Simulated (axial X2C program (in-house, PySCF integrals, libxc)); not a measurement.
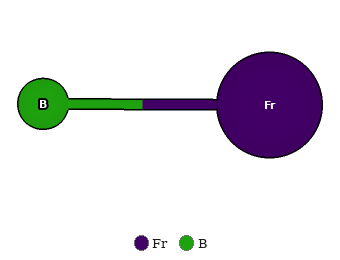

Fig. 1: The molecule at the reference distance of 3.802 Å.

## Relativistic diatomic calculation, with input and output: FrB⁺

System: FrB⁺, single determinant with Ω = 1/2.
Method: BLYP, two-component X2C with atomic mean-field Coulomb and Gaunt terms, Fr dyall-cv3z, B dyall-v3z (cores contracted) (axial X2C program (in-house, PySCF integrals, libxc)).

Log:
```
two-component X2C + atomic mean field  BLYP
basis functions 223  fitting functions 1191  grid points 5087
iter        total energy     max residual
   1     -24306.777348615     1.98e-01
   2     -24306.783442216     4.53e-03
   3     -24306.783440636     5.05e-03
   4     -24306.783577539     6.45e-04
   5     -24306.783577919     6.70e-05
   6     -24306.783578033     2.20e-05
   7     -24306.783578044     7.27e-06
   8     -24306.783578045     1.00e-06
converged
one-electron -33179.95000729  Coulomb 9281.90100393  exact exchange 0.00000000  xc functional -444.30567713  nuclear repulsion 60.54499915  atomic mean-field constant -24.97389670
```

The points of the curve:

| R (Å) | E (hartree) | dipole (D; origin at the first atom, positive when the second is positive) | highest filled (eV) | lowest empty (eV) |
| --- | --- | --- | --- | --- |
| 3.308 | −24306.779062 | 1.78 | −8.55 | −7.81 |
| 3.460 | −24306.781492 | 1.79 | −8.45 | −7.67 |
| 3.574 | −24306.782594 | 1.79 | −8.37 | −7.56 |
| 3.688 | −24306.783251 | 1.78 | −8.28 | −7.46 |
| 3.802 | −24306.783578 | 1.76 | −8.19 | −7.37 |
| 3.935 | −24306.783664 | 1.74 | −8.09 | −7.26 |
| 4.068 | −24306.783528 | 1.72 | −7.98 | −7.16 |
| 4.239 | −24306.783144 | 1.68 | −7.85 | −7.03 |
| 4.448 | −24306.782505 | 1.62 | −7.69 | −6.88 |
| 4.753 | −24306.781459 | 1.53 | −7.46 | −6.68 |

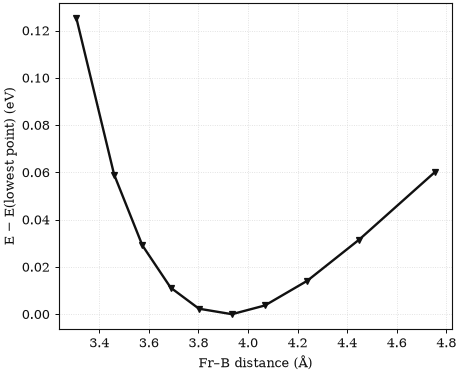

Fig. 2: Energy at 10 bond lengths, for one set of occupations held fixed; the line joins the points. A polynomial of degree 6 through 9 points gives rₑ = 3.912 Å, ωₑ = 96.95 cm⁻¹, ωₑxₑ = 1.5 cm⁻¹ and Bₑ = 0.1050 cm⁻¹. The minimum lies 0.23 eV below Fr⁺ + B, each computed as one determinant at the same level.

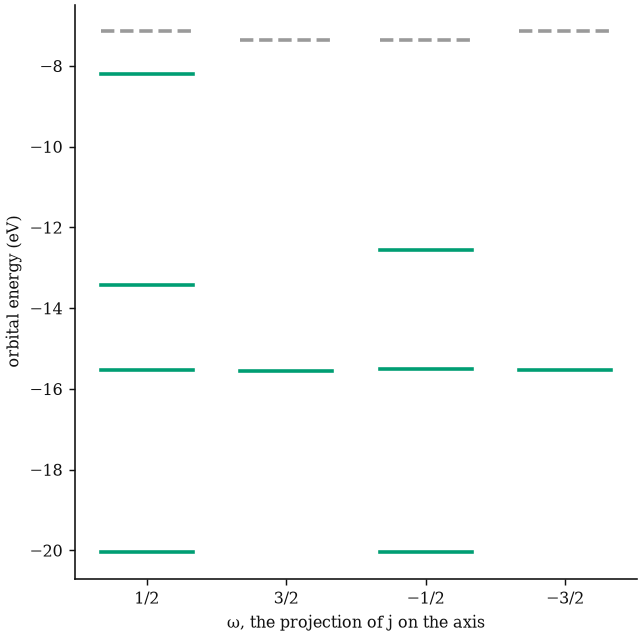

Fig. 3: Orbital energies near the frontier at 3.80 Å, filled (solid) and empty (dashed). The highest filled spinor (1/2; 90 % B p, 4 % Fr s) lies at −8.19 eV, the lowest empty one (−1/2; 96 % B p, 2 % Fr d) at −7.37 eV.

The input:
```
{"zs": [87, 5], "q": 1, "bas": ["dyall-cv3z", "dyall-v3z"], "levels": ["PBE0", "HF", "BLYP"], "cc": true, "r0": 3.08, "thr": -2.0, "nmax": 90, "npts": 10, "nst": 2, "ntry": 6}
```

The line is the task of a batch: nuclear charges, charge, bases, the levels to run, a first guess of the distance and further settings. This report covers BLYP with spin-orbit coupling. The log is that of the reference distance 3.802 Å.

The run was one of a batch that the task file lists, launched with:
```bash
python <driver script> task.json out
```

Key numbers:

| quantity | value |
| --- | --- |
| outcome | converged |
| bond length rₑ | 3.912 Å |
| ωₑ | 96.95 cm⁻¹ |
| energy at the minimum | −24306.78367 hartree |
| depth below the fragments | 0.23 eV |
| hardware | 1 CPU thread, shared host |
| wall time | 5.8 s |
